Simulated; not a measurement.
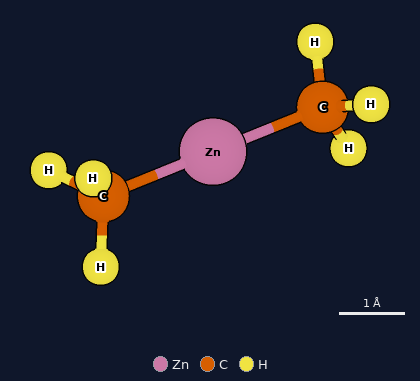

The structure as given in the input (ball-and-stick view, seen at a tilt). Sticks mark near contacts.

**Molecular dynamics, with input and output: C2H6Zn (part 1 of 4)**

System: C2H6Zn.
Method: RKS B3LYP/def2-SVP.

It belongs to a series of runs on one base structure; here: dynamics from the start.

**Input file**
```yaml
crystal:
  periodic: [false, false, false]
  atoms:
    - { symbol: Zn, position_ang: [4.0e-06, 1.0e-06, 0.0] }
    - { symbol: C, position_ang: [1.0e-06, -1.0e-06, 1.957042] }
    - { symbol: H, position_ang: [-0.982575, -0.30157, 2.357902] }
    - { symbol: H, position_ang: [0.752453, -0.70015, 2.357913] }
    - { symbol: H, position_ang: [0.230119, 1.001719, 2.357906] }
    - { symbol: C, position_ang: [1.0e-06, 2.0e-06, -1.957042] }
    - { symbol: H, position_ang: [0.277126, -0.989746, -2.357904] }
    - { symbol: H, position_ang: [-0.99571, 0.254874, -2.357903] }
    - { symbol: H, position_ang: [0.718581, 0.734872, -2.357913] }
basis:
  gaussian: { orbitals: def2-SVP }
hamiltonian:
  xc: b3lyp
md:
  timestep: 0.5
  n_steps: 82
  ensemble: nvt_langevin
  temperature: 1500.0
  initial_velocities: maxwell_boltzmann
  seed: 371611
  friction: 0.001
```

Hardware: 1 thread of Arm Neoverse V1, 24 GiB of memory available, shared host.

Launched with:
```bash
dft run input.yaml --threads 1 --pin off --max-ram 2048MiB --backend cpu --events-out ev --progress --plain --runs-dir out
```

**What the program printed**
```
Engine: dft, aarch64-unknown-linux-gnu
Functional definition: B3LYP
  parameter a0 = 0.2
  parameter ax = 0.72
  parameter ac = 0.81
  exchange = (1 - a0 - ax)*slater_x + ax*b88_x + a0*exact_x
  correlation = (1 - ac)*vwn_rpa_c + ac*lyp_c
969 factors; integrals over basis functions are off by at most 3.2e-4 eV
mean field evaluation 1: about -50571.9678 eV, gradient 7.5e1 eV
mean field evaluation 2: about -50563.3103 eV, gradient 9.4e1 eV
mean field evaluation 4: about -50584.4271 eV, gradient 4.5e0 eV
mean field evaluation 8: about -50584.5115 eV, gradient 6.1e-2 eV
mean field -50584.51146831 eV, -1858.9465090471 hartree, gradient 2.1e-5 eV, S^2 0.000000; 0 other end points of the search recorded, 0 dependent functions left out
the calculation of the forces begins
reference -50584.51170014 eV, -1858.9465175667 hartree; 24, 24 occupied and 65, 65 virtual orbitals, 969 factors
md step     0: t =     0.00 fs  T =  1333.3 K  F+E_penalty+E_count = -50584.51146831 eV  E_kin = 1.551120 eV  (26 SCF iters)
these checks for a lower state are left out or cut short: starts, cluster_reference, orbital_swaps, neighbouring_geometries, increment
969 factors; integrals over basis functions are off by at most 3.6e-4 eV
mean field evaluation 16: about -50584.3965 eV, gradient 2.1e0 eV
mean field -50584.46183654 eV, -1858.9446851131 hartree, gradient 4.5e-6 eV, S^2 0.000000; 0 other end points of the search recorded, 0 dependent functions left out
[... from here on the field's lines of each further geometry are left out, up to the last ...]
md step     1: t =     0.50 fs  T =  1290.5 K  F+E_penalty+E_count = -50584.46183654 eV  E_kin = 1.501263 eV  (29 SCF iters)
md step     2: t =     1.00 fs  T =  1184.4 K  F+E_penalty+E_count = -50584.32325955 eV  E_kin = 1.377808 eV  (30 SCF iters)
md step     3: t =     1.50 fs  T =  1016.1 K  F+E_penalty+E_count = -50584.13551964 eV  E_kin = 1.182060 eV  (29 SCF iters)
md step     4: t =     2.00 fs  T =   858.7 K  F+E_penalty+E_count = -50583.96189420 eV  E_kin = 0.998957 eV  (30 SCF iters)
md step     5: t =     2.50 fs  T =   748.0 K  F+E_penalty+E_count = -50583.85501225 eV  E_kin = 0.870156 eV  (29 SCF iters)
md step     6: t =     3.00 fs  T =   719.6 K  F+E_penalty+E_count = -50583.82620372 eV  E_kin = 0.837177 eV  (29 SCF iters)
md step     7: t =     3.50 fs  T =   716.6 K  F+E_penalty+E_count = -50583.84843613 eV  E_kin = 0.833659 eV  (29 SCF iters)
md step     8: t =     4.00 fs  T =   709.2 K  F+E_penalty+E_count = -50583.88278041 eV  E_kin = 0.825062 eV  (30 SCF iters)
md step     9: t =     4.50 fs  T =   729.8 K  F+E_penalty+E_count = -50583.90268356 eV  E_kin = 0.848954 eV  (29 SCF iters)
md step    10: t =     5.00 fs  T =   752.5 K  F+E_penalty+E_count = -50583.89923447 eV  E_kin = 0.875371 eV  (30 SCF iters)
md step    11: t =     5.50 fs  T =   736.7 K  F+E_penalty+E_count = -50583.87041894 eV  E_kin = 0.857017 eV  (29 SCF iters)
md step    12: t =     6.00 fs  T =   697.0 K  F+E_penalty+E_count = -50583.82298680 eV  E_kin = 0.810891 eV  (29 SCF iters)
md step    13: t =     6.50 fs  T =   668.7 K  F+E_penalty+E_count = -50583.76687984 eV  E_kin = 0.777874 eV  (30 SCF iters)
md step    14: t =     7.00 fs  T =   624.1 K  F+E_penalty+E_count = -50583.70568991 eV  E_kin = 0.726076 eV  (30 SCF iters)
md step    15: t =     7.50 fs  T =   562.9 K  F+E_penalty+E_count = -50583.64282313 eV  E_kin = 0.654787 eV  (30 SCF iters)
md step    16: t =     8.00 fs  T =   516.6 K  F+E_penalty+E_count = -50583.58911432 eV  E_kin = 0.600923 eV  (30 SCF iters)
md step    17: t =     8.50 fs  T =   498.4 K  F+E_penalty+E_count = -50583.56486630 eV  E_kin = 0.579862 eV  (27 SCF iters)
md step    18: t =     9.00 fs  T =   524.8 K  F+E_penalty+E_count = -50583.59332435 eV  E_kin = 0.610490 eV  (30 SCF iters)
md step    19: t =     9.50 fs  T =   612.4 K  F+E_penalty+E_count = -50583.68660606 eV  E_kin = 0.712398 eV  (29 SCF iters)
md step    20: t =    10.00 fs  T =   727.6 K  F+E_penalty+E_count = -50583.82965024 eV  E_kin = 0.846454 eV  (29 SCF iters)
md step    21: t =    10.50 fs  T =   847.8 K  F+E_penalty+E_count = -50583.97567194 eV  E_kin = 0.986237 eV  (29 SCF iters)
md step    22: t =    11.00 fs  T =   930.7 K  F+E_penalty+E_count = -50584.07258130 eV  E_kin = 1.082774 eV  (29 SCF iters)
md step    23: t =    11.50 fs  T =   936.1 K  F+E_penalty+E_count = -50584.08530144 eV  E_kin = 1.089027 eV  (29 SCF iters)
md step    24: t =    12.00 fs  T =   892.2 K  F+E_penalty+E_count = -50584.00980197 eV  E_kin = 1.037906 eV  (29 SCF iters)
md step    25: t =    12.50 fs  T =   773.1 K  F+E_penalty+E_count = -50583.87859340 eV  E_kin = 0.899433 eV  (29 SCF iters)
md step    26: t =    13.00 fs  T =   671.3 K  F+E_penalty+E_count = -50583.75017834 eV  E_kin = 0.780952 eV  (29 SCF iters)
md step    27: t =    13.50 fs  T =   598.0 K  F+E_penalty+E_count = -50583.67747394 eV  E_kin = 0.695622 eV  (29 SCF iters)
md step    28: t =    14.00 fs  T =   600.9 K  F+E_penalty+E_count = -50583.67468280 eV  E_kin = 0.699006 eV  (30 SCF iters)
md step    29: t =    14.50 fs  T =   647.2 K  F+E_penalty+E_count = -50583.71407890 eV  E_kin = 0.752871 eV  (29 SCF iters)
md step    30: t =    15.00 fs  T =   691.5 K  F+E_penalty+E_count = -50583.75681580 eV  E_kin = 0.804492 eV  (29 SCF iters)
md step    31: t =    15.50 fs  T =   723.6 K  F+E_penalty+E_count = -50583.77558122 eV  E_kin = 0.841738 eV  (29 SCF iters)
md step    32: t =    16.00 fs  T =   731.7 K  F+E_penalty+E_count = -50583.76573876 eV  E_kin = 0.851221 eV  (29 SCF iters)
md step    33: t =    16.50 fs  T =   701.9 K  F+E_penalty+E_count = -50583.73458375 eV  E_kin = 0.816509 eV  (29 SCF iters)
md step    34: t =    17.00 fs  T =   674.0 K  F+E_penalty+E_count = -50583.69552706 eV  E_kin = 0.784105 eV  (29 SCF iters)
md step    35: t =    17.50 fs  T =   627.7 K  F+E_penalty+E_count = -50583.66243858 eV  E_kin = 0.730261 eV  (29 SCF iters)
md step    36: t =    18.00 fs  T =   626.4 K  F+E_penalty+E_count = -50583.64486774 eV  E_kin = 0.728695 eV  (28 SCF iters)
md step    37: t =    18.50 fs  T =   618.2 K  F+E_penalty+E_count = -50583.64678936 eV  E_kin = 0.719224 eV  (29 SCF iters)
md step    38: t =    19.00 fs  T =   644.0 K  F+E_penalty+E_count = -50583.66937010 eV  E_kin = 0.749169 eV  (29 SCF iters)
md step    39: t =    19.50 fs  T =   667.7 K  F+E_penalty+E_count = -50583.71606592 eV  E_kin = 0.776716 eV  (29 SCF iters)
md step    40: t =    20.00 fs  T =   739.4 K  F+E_penalty+E_count = -50583.79097608 eV  E_kin = 0.860213 eV  (29 SCF iters)
md step    41: t =    20.50 fs  T =   831.9 K  F+E_penalty+E_count = -50583.89450485 eV  E_kin = 0.967780 eV  (29 SCF iters)
md step    42: t =    21.00 fs  T =   927.9 K  F+E_penalty+E_count = -50584.01511639 eV  E_kin = 1.079413 eV  (29 SCF iters)
md step    43: t =    21.50 fs  T =  1045.2 K  F+E_penalty+E_count = -50584.12574189 eV  E_kin = 1.215883 eV  (29 SCF iters)
md step    44: t =    22.00 fs  T =  1080.1 K  F+E_penalty+E_count = -50584.18988030 eV  E_kin = 1.256505 eV  (29 SCF iters)
md step    45: t =    22.50 fs  T =  1086.7 K  F+E_penalty+E_count = -50584.18373038 eV  E_kin = 1.264144 eV  (29 SCF iters)
md step    46: t =    23.00 fs  T =  1029.3 K  F+E_penalty+E_count = -50584.11013423 eV  E_kin = 1.197382 eV  (29 SCF iters)
md step    47: t =    23.50 fs  T =   971.6 K  F+E_penalty+E_count = -50584.00263653 eV  E_kin = 1.130291 eV  (29 SCF iters)
md step    48: t =    24.00 fs  T =   888.3 K  F+E_penalty+E_count = -50583.91417765 eV  E_kin = 1.033376 eV  (29 SCF iters)
md step    49: t =    24.50 fs  T =   868.9 K  F+E_penalty+E_count = -50583.88699633 eV  E_kin = 1.010869 eV  (29 SCF iters)
md step    50: t =    25.00 fs  T =   906.4 K  F+E_penalty+E_count = -50583.91840768 eV  E_kin = 1.054475 eV  (29 SCF iters)
md step    51: t =    25.50 fs  T =   946.3 K  F+E_penalty+E_count = -50583.97344267 eV  E_kin = 1.100871 eV  (29 SCF iters)
md step    52: t =    26.00 fs  T =   977.3 K  F+E_penalty+E_count = -50584.01296397 eV  E_kin = 1.136934 eV  (29 SCF iters)
md step    53: t =    26.50 fs  T =   924.8 K  F+E_penalty+E_count = -50584.01319870 eV  E_kin = 1.075853 eV  (29 SCF iters)
md step    54: t =    27.00 fs  T =   915.0 K  F+E_penalty+E_count = -50583.97836420 eV  E_kin = 1.064475 eV  (29 SCF iters)
md step    55: t =    27.50 fs  T =   841.2 K  F+E_penalty+E_count = -50583.92415006 eV  E_kin = 0.978576 eV  (29 SCF iters)
md step    56: t =    28.00 fs  T =   791.2 K  F+E_penalty+E_count = -50583.86759686 eV  E_kin = 0.920378 eV  (28 SCF iters)
md step    57: t =    28.50 fs  T =   749.1 K  F+E_penalty+E_count = -50583.81626012 eV  E_kin = 0.871426 eV  (29 SCF iters)
md step    58: t =    29.00 fs  T =   716.2 K  F+E_penalty+E_count = -50583.77601459 eV  E_kin = 0.833215 eV  (29 SCF iters)
md step    59: t =    29.50 fs  T =   700.1 K  F+E_penalty+E_count = -50583.74753119 eV  E_kin = 0.814487 eV  (29 SCF iters)
md step    60: t =    30.00 fs  T =   677.7 K  F+E_penalty+E_count = -50583.72269555 eV  E_kin = 0.788417 eV  (30 SCF iters)
md step    61: t =    30.50 fs  T =   658.0 K  F+E_penalty+E_count = -50583.69704800 eV  E_kin = 0.765439 eV  (30 SCF iters)
md step    62: t =    31.00 fs  T =   642.9 K  F+E_penalty+E_count = -50583.68264088 eV  E_kin = 0.747908 eV  (30 SCF iters)
md step    63: t =    31.50 fs  T =   644.9 K  F+E_penalty+E_count = -50583.70045215 eV  E_kin = 0.750243 eV  (30 SCF iters)
md step    64: t =    32.00 fs  T =   688.6 K  F+E_penalty+E_count = -50583.76988366 eV  E_kin = 0.801114 eV  (29 SCF iters)
md step    65: t =    32.50 fs  T =   797.1 K  F+E_penalty+E_count = -50583.88987216 eV  E_kin = 0.927320 eV  (29 SCF iters)
md step    66: t =    33.00 fs  T =   934.9 K  F+E_penalty+E_count = -50584.02701169 eV  E_kin = 1.087641 eV  (30 SCF iters)
md step    67: t =    33.50 fs  T =  1019.1 K  F+E_penalty+E_count = -50584.13018132 eV  E_kin = 1.185602 eV  (29 SCF iters)
md step    68: t =    34.00 fs  T =  1027.8 K  F+E_penalty+E_count = -50584.15599260 eV  E_kin = 1.195685 eV  (30 SCF iters)
md step    69: t =    34.50 fs  T =   955.7 K  F+E_penalty+E_count = -50584.09366603 eV  E_kin = 1.111793 eV  (30 SCF iters)
md step    70: t =    35.00 fs  T =   848.1 K  F+E_penalty+E_count = -50583.96753785 eV  E_kin = 0.986678 eV  (30 SCF iters)
md step    71: t =    35.50 fs  T =   727.5 K  F+E_penalty+E_count = -50583.83605440 eV  E_kin = 0.846302 eV  (29 SCF iters)
md step    72: t =    36.00 fs  T =   650.9 K  F+E_penalty+E_count = -50583.76049994 eV  E_kin = 0.757269 eV  (30 SCF iters)
md step    73: t =    36.50 fs  T =   649.8 K  F+E_penalty+E_count = -50583.76366049 eV  E_kin = 0.755946 eV  (29 SCF iters)
md step    74: t =    37.00 fs  T =   688.7 K  F+E_penalty+E_count = -50583.81944926 eV  E_kin = 0.801229 eV  (29 SCF iters)
md step    75: t =    37.50 fs  T =   754.2 K  F+E_penalty+E_count = -50583.88105867 eV  E_kin = 0.877440 eV  (27 SCF iters)
md step    76: t =    38.00 fs  T =   781.8 K  F+E_penalty+E_count = -50583.91344170 eV  E_kin = 0.909494 eV  (29 SCF iters)
md step    77: t =    38.50 fs  T =   790.7 K  F+E_penalty+E_count = -50583.90475824 eV  E_kin = 0.919839 eV  (29 SCF iters)
md step    78: t =    39.00 fs  T =   748.4 K  F+E_penalty+E_count = -50583.86067942 eV  E_kin = 0.870671 eV  (29 SCF iters)
md step    79: t =    39.50 fs  T =   696.4 K  F+E_penalty+E_count = -50583.79379608 eV  E_kin = 0.810099 eV  (30 SCF iters)
md step    80: t =    40.00 fs  T =   622.5 K  F+E_penalty+E_count = -50583.71288075 eV  E_kin = 0.724174 eV  (28 SCF iters)
md step    81: t =    40.50 fs  T =   554.0 K  F+E_penalty+E_count = -50583.62512774 eV  E_kin = 0.644520 eV  (28 SCF iters)
the calculation of the forces begins
reference -50583.53686725 eV, -1858.9106931187 hartree; 24, 24 occupied and 65, 65 virtual orbitals, 969 factors
969 factors; integrals over basis functions are off by at most 8.2e-4 eV
mean field evaluation 672: about -50583.5366 eV, gradient 4.4e-4 eV
mean field -50583.53663007 eV, -1858.9106844023 hartree, gradient 2.5e-5 eV, S^2 0.000000; 1 other end points of the search recorded, 0 dependent functions left out
the calculation of the forces begins
reference -50583.53686725 eV, -1858.9106931187 hartree; 24, 24 occupied and 65, 65 virtual orbitals, 969 factors
md step    82: t =    41.00 fs  T =   504.2 K  F+E_penalty+E_count = -50583.53663007 eV  E_kin = 0.586613 eV  (27 SCF iters)
```

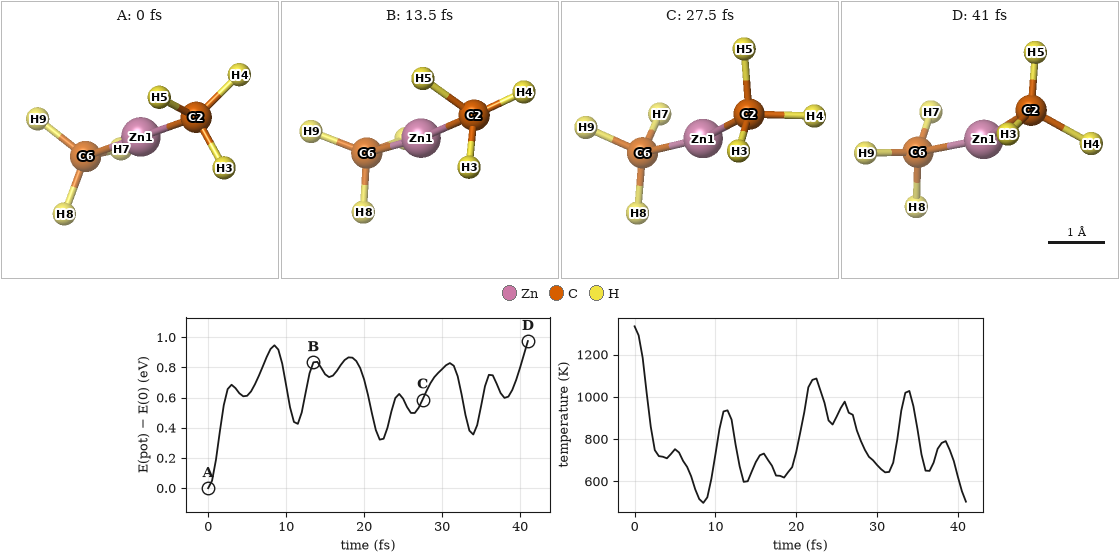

Frames of the molecular dynamics (ball-and-stick, seen at a tilt) above the curves, on which the letters mark them. The trajectory kept here has 83 frames over 41 fs. The temperature starts at 1333 K, ranges from 498 to 1333 K and averages 816 K over the second half. The potential energy ends 0.975 eV above its first value. After an unweighted best fit of the last frame on the first, the root-mean-square displacement is 0.85 Å.

```
Total energy: -50583.53686725 eV, -1858.9106931187 hartree
Atom 0 at    -0.015553    -0.059013    -0.031865 Å, force     0.171721     0.472567    -0.183425 eV/Å
Atom 1 at     0.282036     0.081927     1.972868 Å, force    -3.974277    -2.421790    -0.869119 eV/Å
Atom 2 at    -0.261811     0.879351     2.546156 Å, force     0.098544    -0.600567    -0.528438 eV/Å
Atom 3 at    -0.278241    -1.039449     2.184374 Å, force     1.822902     2.909617     0.172706 eV/Å
Atom 4 at     1.302068     0.131866     2.221317 Å, force     1.799151    -0.450268     0.552023 eV/Å
Atom 5 at    -0.035333     0.166928    -2.063747 Å, force    -2.585595    -0.631928     0.501416 eV/Å
Atom 6 at     0.781738    -0.365221    -2.534501 Å, force     1.013729     0.592498    -0.197117 eV/Å
Atom 7 at    -0.929591    -0.162043    -2.716824 Å, force     0.758186     0.287743     1.292294 eV/Å
Atom 8 at    -0.120834     1.272213    -2.017349 Å, force     0.895639    -0.157872    -0.740340 eV/Å
Dipole moment:    -0.026805    -0.049218    -0.004870 e Å
```

**Trajectory as extended XYZ (Å, eV, eV/Å), 83 frames, from step=0 to step=82**
```
9
Properties=species:S:1:pos:R:3:forces:R:3 step=0 time_fs=0.0 energy=-50584.51147 temperature=1333.3
Zn    0.0000    0.0000    0.0000    0.0000   0.0000   0.0000
C     0.0000    0.0000    1.9570    0.0000   0.0000   0.0105
H    -0.9826   -0.3016    2.3579    0.0051   0.0017   0.0023
H     0.7525   -0.7002    2.3579   -0.0040   0.0036   0.0023
H     0.2301    1.0017    2.3579   -0.0011  -0.0053   0.0023
C     0.0000    0.0000   -1.9570    0.0000   0.0000  -0.0105
H     0.2771   -0.9897   -2.3579   -0.0014   0.0052  -0.0023
H    -0.9957    0.2549   -2.3579    0.0052  -0.0014  -0.0023
H     0.7186    0.7349   -2.3579   -0.0038  -0.0038  -0.0023
9
Properties=species:S:1:pos:R:3:forces:R:3 step=1 time_fs=0.5 energy=-50584.46184 temperature=1290.5
Zn   -0.0009   -0.0002   -0.0005    0.0937  -0.0424   0.0560
C     0.0040   -0.0061    1.9563   -0.6784   1.5375  -0.2440
H    -0.9952   -0.2902    2.3384    0.1509   0.1271   0.0577
H     0.7269   -0.6785    2.3628    0.8227  -0.8466   0.4497
H     0.2673    1.0278    2.3357   -0.3379  -0.7855  -0.2192
C    -0.0015    0.0035   -1.9524    0.4605  -0.5227   0.1386
H     0.3053   -0.9856   -2.3552   -0.2212   0.1652   0.1046
H    -0.9922    0.2497   -2.3285   -0.4207   0.0612  -0.2797
H     0.7144    0.7224   -2.3620    0.1305   0.3062  -0.0636
9
Properties=species:S:1:pos:R:3:forces:R:3 step=2 time_fs=1.0 energy=-50584.32326 temperature=1184.4
Zn   -0.0018   -0.0004   -0.0011    0.1915  -0.0853   0.1198
C     0.0080   -0.0118    1.9556   -1.4628   3.0049  -0.6905
H    -1.0073   -0.2782    2.3185    0.2972   0.2366   0.1110
H     0.7029   -0.6587    2.3692    1.7232  -1.7623   0.9964
H     0.3036    1.0521    2.3133   -0.6466  -1.4131  -0.3535
C    -0.0028    0.0067   -1.9478    0.9215  -1.0011   0.2840
H     0.3333   -0.9810   -2.3521   -0.4405   0.2989   0.2017
H    -0.9892    0.2450   -2.3002   -0.8440   0.1160  -0.5385
H     0.7104    0.7107   -2.3657    0.2605   0.6054  -0.1304
9
Properties=species:S:1:pos:R:3:forces:R:3 step=3 time_fs=1.5 energy=-50584.13552 temperature=1016.1
Zn   -0.0028   -0.0006   -0.0016    0.2881  -0.1288   0.1868
C     0.0118   -0.0169    1.9548   -2.1755   4.2365  -1.2195
H    -1.0184   -0.2650    2.2993    0.4318   0.3248   0.1643
H     0.6833   -0.6427    2.3780    2.5199  -2.5775   1.5458
H     0.3381    1.0735    2.2896   -0.9116  -1.8826  -0.4116
C    -0.0038    0.0100   -1.9432    1.3182  -1.3903   0.4022
H     0.3602   -0.9750   -2.3484   -0.6468   0.3854   0.2809
H    -0.9883    0.2407   -2.2737   -1.1921   0.1523  -0.7537
H     0.7075    0.7001   -2.3689    0.3680   0.8803  -0.1954
9
Properties=species:S:1:pos:R:3:forces:R:3 step=4 time_fs=2.0 energy=-50583.96189 temperature=858.7
Zn   -0.0038   -0.0008   -0.0020    0.3805  -0.1719   0.2510
C     0.0149   -0.0210    1.9536   -2.5474   5.0279  -1.6480
H    -1.0277   -0.2505    2.2808    0.5235   0.3872   0.2261
H     0.6697   -0.6334    2.3901    2.9726  -3.0673   1.9294
H     0.3702    1.0907    2.2646   -1.1290  -2.2107  -0.4110
C    -0.0046    0.0132   -1.9387    1.6064  -1.6542   0.4757
H     0.3854   -0.9670   -2.3445   -0.8264   0.4109   0.3371
H    -0.9902    0.2366   -2.2492   -1.4175   0.1635  -0.9125
H     0.7056    0.6914   -2.3720    0.4374   1.1146  -0.2478
```

Run time: the B3LYP/def2-SVP dynamics run behind this (9 atoms in its input) took 5.6 min of wall time on one thread of Arm Neoverse V1. The machine was shared with other jobs. The program was a development build.
